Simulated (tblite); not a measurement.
Geometry relaxation of C4H9FSi (part 1 of 2)

The run: geometry relaxation of C4H9FSi. Method and program: GFN2-xTB geometry optimisation, gas phase (tblite 0.8.0).

It belongs to a series of runs on one base structure; here: constitutional isomer.

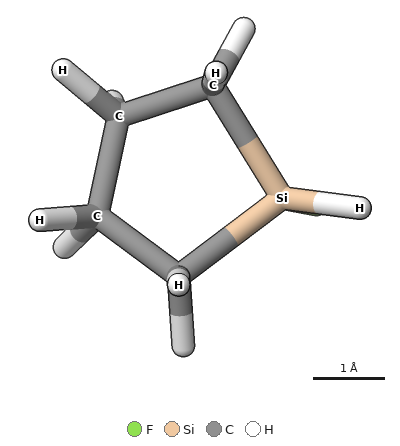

The starting structure (stick view, seen at a tilt).

The input
```
{"job": {"kind": "relax", "xc": "GFN2-xTB", "basis": "xTB"}, "charge": 0, "multiplicity": 1}
F      0.845700     2.263500    -0.942300
Si     0.713700     1.263600     0.379800
C      1.335200    -0.478100     0.067700
C      0.144200    -1.126200    -0.534500
C     -1.107500    -0.406100    -0.394900
C     -1.079400     0.716700     0.560200
H      1.252400     1.842900     1.612300
H      1.524600    -0.925700     1.073300
H      2.250100    -0.491900    -0.541600
H      0.005800    -2.158300    -0.086000
H      0.361300    -1.312000    -1.611900
H     -1.405800    -0.019100    -1.409300
H     -1.937500    -1.104100    -0.106900
H     -1.741900     1.543200     0.291000
H     -1.165100     0.399500     1.621000
```

The first line tells a small driver script what to run in tblite; the rest is the geometry in Å.

Run on 1 CPU thread, shared host.

Command:
```bash
OMP_NUM_THREADS=1 python <driver script> task.json out
```

The program's output
```
step      E/eV     max force
  0    -534.58282    4.194
  1    -534.96314    0.655
  2    -535.00852    0.494
  3    -535.07212    0.592
  4    -535.09411    0.550
  5    -535.12235    0.329
  6    -535.13198    0.267
  7    -535.14148    0.293
  8    -535.14951    0.308
  9    -535.15778    0.243
 10    -535.16293    0.147
 11    -535.16605    0.134
 12    -535.16859    0.117
 13    -535.17094    0.120
 14    -535.17226    0.078
 15    -535.17285    0.051
 16    -535.17323    0.050
 17    -535.17363    0.052
 18    -535.17403    0.048
 19    -535.17441    0.051
 20    -535.17486    0.059
 21    -535.17552    0.083
 22    -535.17646    0.099
 23    -535.17765    0.107
 24    -535.17910    0.121
 25    -535.18114    0.139
 26    -535.18435    0.160
 27    -535.18807    0.191
 28    -535.19209    0.178
 29    -535.19777    0.202
 30    -535.20414    0.251
 31    -535.20997    0.382
 32    -535.21834    0.267
 33    -535.22759    0.205
 34    -535.24184    0.342
 35    -535.24710    0.256
 36    -535.25614    0.210
 37    -535.26288    0.241
 38    -535.27183    0.211
 39    -535.27639    0.168
 40    -535.28656    0.160
 41    -535.29072    0.157
 42    -535.29816    0.145
 43    -535.30147    0.146
 44    -535.30550    0.160
 45    -535.30927    0.148
 46    -535.31312    0.119
 47    -535.31563    0.106
 48    -535.31758    0.125
 49    -535.31965    0.131
 50    -535.32202    0.117
 51    -535.32414    0.102
 52    -535.32574    0.102
 53    -535.32729    0.102
 54    -535.32946    0.127
 55    -535.33296    0.167
 56    -535.33710    0.150
 57    -535.34047    0.141
 58    -535.34325    0.135
 59    -535.34617    0.119
 60    -535.34971    0.150
 61    -535.35358    0.157
 62    -535.35688    0.175
 63    -535.35980    0.128
 64    -535.36228    0.162
 65    -535.36485    0.109
 66    -535.36674    0.094
 67    -535.36813    0.087
 68    -535.36958    0.105
 69    -535.37107    0.091
 70    -535.37216    0.075
 71    -535.37270    0.056
 72    -535.37294    0.033
 73    -535.37314    0.029
 74    -535.37330    0.035
 75    -535.37342    0.026
 76    -535.37351    0.021
 77    -535.37356    0.017
 78    -535.37360    0.015
 79    -535.37362    0.012
 80    -535.37364    0.008
```

Trajectory as extended XYZ (Å, eV, eV/Å), 15 of the 81 frames kept, from step=0 to step=80
```
15
Properties=species:S:1:pos:R:3:forces:R:3 step=0 energy=-534.58282
F     0.8457    2.2635   -0.9423    0.0620  -0.5620   0.8830
Si    0.7137    1.2636    0.3798    0.4660   1.3320  -0.0250
C     1.3352   -0.4781    0.0677    1.1640   0.8220   1.2080
C     0.1442   -1.1262   -0.5345    1.3460  -3.7790  -1.2240
C    -1.1075   -0.4061   -0.3949   -3.8130  -0.1250  -1.4280
C    -1.0794    0.7167    0.5602    1.0050   1.5610   1.1580
H     1.2524    1.8429    1.6123    0.0730   0.2380  -0.3470
H     1.5246   -0.9257    1.0733    0.2910   0.2410  -0.8090
H     2.2501   -0.4919   -0.5416   -0.3690  -0.4220   0.3030
H     0.0058   -2.1583   -0.0860    0.3450   0.7400  -0.4360
H     0.3613   -1.3120   -1.6119   -0.1960  -0.0090   0.5050
H    -1.4058   -0.0191   -1.4093    0.0960  -0.0870   0.7900
H    -1.9375   -1.1041   -0.1069    0.4290   0.3290  -0.3120
H    -1.7419    1.5432    0.2910   -0.3160  -0.4840   0.4350
H    -1.1651    0.3995    1.6210   -0.5840   0.2060  -0.7010
15
Properties=species:S:1:pos:R:3:forces:R:3 step=6 energy=-535.13198
F     0.8843    2.2616   -0.8921    0.1460  -0.0050   0.2240
Si    0.7494    1.3098    0.4160   -0.1310   0.0060  -0.0130
C     1.3364   -0.4551    0.0836    0.0890  -0.0550   0.0340
C     0.1544   -1.2029   -0.5628    0.0190  -0.0360   0.0080
C    -1.1727   -0.4205   -0.4257   -0.0490   0.0010  -0.0420
C    -1.0473    0.7510    0.5563   -0.1050  -0.0270   0.0990
H     1.3044    1.9383    1.6036    0.0780   0.1810  -0.1790
H     1.5886   -0.9142    1.0388   -0.0540  -0.0570   0.0590
H     2.2366   -0.5429   -0.5152    0.0290   0.0240  -0.1840
H     0.0565   -2.1913   -0.1054   -0.0080   0.0730  -0.0410
H     0.3653   -1.3573   -1.6243   -0.0360  -0.0150   0.0940
H    -1.4429   -0.0028   -1.3968    0.0130  -0.0600  -0.0400
H    -1.9780   -1.0969   -0.1251    0.0440   0.0760  -0.0290
H    -1.7955    1.5119    0.3565   -0.0370   0.0560  -0.1580
H    -1.2439    0.4192    1.5708    0.0010  -0.1630   0.1670
15
Properties=species:S:1:pos:R:3:forces:R:3 step=11 energy=-535.16605
F     0.9353    2.2744   -0.8370    0.0330   0.0530  -0.0260
Si    0.7360    1.3021    0.4403    0.0270  -0.0590  -0.0020
C     1.3446   -0.4593    0.0855   -0.0860  -0.0390  -0.0200
C     0.1542   -1.2045   -0.5581   -0.0330  -0.0080   0.0020
C    -1.1769   -0.4193   -0.4298    0.0010  -0.0290   0.0200
C    -1.0684    0.7442    0.5717    0.0260  -0.0670  -0.0490
H     1.3373    2.0127    1.5519    0.0170   0.0570   0.0010
H     1.5964   -0.9278    1.0391    0.0240  -0.0290  -0.0740
H     2.2302   -0.5450   -0.5445   -0.0760   0.0960   0.0550
H     0.0616   -2.1949   -0.1089   -0.0750   0.0400   0.0740
H     0.3607   -1.3719   -1.6167   -0.0050   0.0590   0.0140
H    -1.4461   -0.0103   -1.4072    0.0860   0.0080   0.0560
H    -1.9882   -1.0880   -0.1355    0.0300  -0.0420  -0.0170
H    -1.8124    1.5074    0.3425    0.0640  -0.0590   0.0500
H    -1.2687    0.3883    1.5848   -0.0340   0.0200  -0.0850
15
Properties=species:S:1:pos:R:3:forces:R:3 step=17 energy=-535.17363
F     0.9528    2.2828   -0.8268   -0.0050  -0.0170  -0.0050
Si    0.7373    1.3012    0.4447    0.0100  -0.0120   0.0330
C     1.3355   -0.4632    0.0865    0.0140   0.0410   0.0100
C     0.1484   -1.2093   -0.5546    0.0130   0.0150   0.0200
C    -1.1774   -0.4251   -0.4302    0.0040   0.0320   0.0110
C    -1.0667    0.7339    0.5704    0.0100   0.0310   0.0180
H     1.3455    2.0380    1.5389   -0.0240  -0.0190  -0.0100
H     1.6035   -0.9427    1.0283    0.0240  -0.0080  -0.0200
H     2.2168   -0.5223   -0.5488   -0.0170   0.0200  -0.0100
H     0.0446   -2.1916   -0.0939   -0.0080  -0.0270   0.0160
H     0.3569   -1.3688   -1.6123    0.0000  -0.0510  -0.0080
H    -1.4308   -0.0078   -1.4053   -0.0030   0.0110  -0.0240
H    -1.9870   -1.0973   -0.1431   -0.0230  -0.0090  -0.0270
H    -1.8052    1.5002    0.3444   -0.0040  -0.0030   0.0030
H    -1.2786    0.3801    1.5798    0.0090  -0.0040  -0.0070
15
Properties=species:S:1:pos:R:3:forces:R:3 step=23 energy=-535.17765
F     0.9588    2.2664   -0.8230   -0.0060  -0.0140   0.0160
Si    0.7355    1.2990    0.4594   -0.0310   0.0150  -0.0240
C     1.3352   -0.4588    0.0870    0.0190  -0.0460  -0.0400
C     0.1449   -1.2136   -0.5409   -0.0110  -0.0410  -0.0250
C    -1.1756   -0.4157   -0.4367   -0.0030  -0.0460  -0.0510
C    -1.0681    0.7356    0.5738   -0.0280  -0.0480  -0.0200
H     1.3362    2.0488    1.5449    0.0030  -0.0030   0.0380
H     1.6404   -0.9600    1.0049    0.0160   0.0330   0.0130
H     2.1991   -0.4788   -0.5718    0.0320  -0.0400  -0.0610
H     0.0283   -2.1893   -0.0650    0.0100   0.0580   0.0890
H     0.3521   -1.4142   -1.5933    0.0030   0.0420   0.0050
H    -1.4145    0.0071   -1.4139    0.0540   0.0370  -0.0110
H    -1.9938   -1.0917   -0.1787   -0.0100   0.0550   0.0380
H    -1.8065    1.5023    0.3526   -0.0170   0.0070   0.0100
H    -1.2764    0.3708    1.5788   -0.0300  -0.0090   0.0230
15
Properties=species:S:1:pos:R:3:forces:R:3 step=29 energy=-535.19777
F     0.9662    2.1937   -0.7975   -0.0210   0.1460  -0.0160
Si    0.7170    1.2696    0.5106    0.0600   0.0730  -0.0710
C     1.3554   -0.4536    0.0459   -0.0820   0.0520  -0.0120
C     0.1318   -1.2399   -0.4897   -0.0390   0.1140   0.0880
C    -1.1626   -0.3886   -0.4832    0.0490   0.0580   0.0900
C    -1.0874    0.7161    0.5817    0.0520   0.0220   0.0450
H     1.2799    2.0566    1.5894    0.0240  -0.0450   0.0470
H     1.7972   -0.9758    0.8933   -0.0090   0.0020  -0.0510
H     2.1361   -0.3656   -0.7086   -0.0350  -0.1200  -0.0310
H    -0.0234   -2.1215    0.1375    0.0230   0.0310  -0.1030
H     0.3345   -1.5704   -1.5120   -0.0850  -0.0880   0.1610
H    -1.2890    0.0917   -1.4585    0.0320  -0.0870   0.0860
H    -2.0368   -1.0195   -0.2979    0.0910  -0.0150  -0.1440
H    -1.8231    1.4955    0.3923    0.0180  -0.0400  -0.0510
H    -1.3000    0.3196    1.5747   -0.0790  -0.1040  -0.0400
15
Properties=species:S:1:pos:R:3:forces:R:3 step=34 energy=-535.24184
F     0.9544    2.1904   -0.7707   -0.0650   0.1920   0.1070
Si    0.7128    1.2629    0.5388    0.0410  -0.1230   0.0640
C     1.3710   -0.4352   -0.0200    0.1140  -0.0270   0.0200
C     0.1074   -1.2473   -0.4008    0.2040  -0.2650   0.0250
C    -1.1273   -0.3451   -0.5134   -0.0210  -0.1190  -0.1490
C    -1.0952    0.6949    0.6057   -0.0240  -0.0040  -0.0870
H     1.2230    2.0255    1.6644    0.0640  -0.0550  -0.0610
H     1.9608   -0.9686    0.7373   -0.2250   0.1520  -0.2080
H     2.0380   -0.3062   -0.8852   -0.2530  -0.0710   0.1980
H    -0.0751   -2.0148    0.3624    0.0290   0.1740  -0.0770
H     0.2739   -1.7669   -1.3501   -0.0640   0.0000   0.1280
H    -1.1094    0.1666   -1.4790    0.0320   0.0270   0.0280
H    -2.0457   -0.9378   -0.4806    0.0630  -0.0340   0.0070
H    -1.8322    1.4716    0.4178   -0.0020   0.0560   0.0320
H    -1.3606    0.2180    1.5515    0.1090   0.0980  -0.0260
15
Properties=species:S:1:pos:R:3:forces:R:3 step=40 energy=-535.28656
F     0.9212    2.2718   -0.6782   -0.0300   0.0790   0.0560
Si    0.7067    1.2423    0.5604   -0.0190   0.0520   0.0170
C     1.3561   -0.4304   -0.0699    0.0010   0.0070  -0.0640
C     0.0988   -1.2758   -0.3368   -0.0730  -0.0560   0.0070
C    -1.0905   -0.3416   -0.5572   -0.0750   0.0510   0.0050
C    -1.1005    0.6720    0.5890    0.0240   0.0500  -0.0070
H     1.2207    1.9825    1.6922    0.1000  -0.0720   0.0780
H     2.0346   -0.9458    0.6030    0.0160  -0.0360   0.0530
H     1.9037   -0.2685   -0.9970    0.0270  -0.0150  -0.0750
H    -0.1102   -1.9055    0.5317    0.0180   0.0300   0.0190
H     0.2186   -1.9389   -1.1974    0.1060   0.0550   0.0460
H    -0.9559    0.2129   -1.4870   -0.0130  -0.1000  -0.1240
H    -2.0197   -0.9068   -0.6301   -0.0680  -0.0100   0.0450
H    -1.8267    1.4675    0.4340   -0.0200  -0.0590  -0.0710
H    -1.3613    0.1722    1.5214    0.0050   0.0270   0.0170
```

Time and hardware: the GFN2-xTB geometry optimisation behind this (15 atoms in its input) took 0.72 s on one thread of Arm Neoverse N1, with a peak memory of 0.18 GiB. The machine was shared with other jobs.
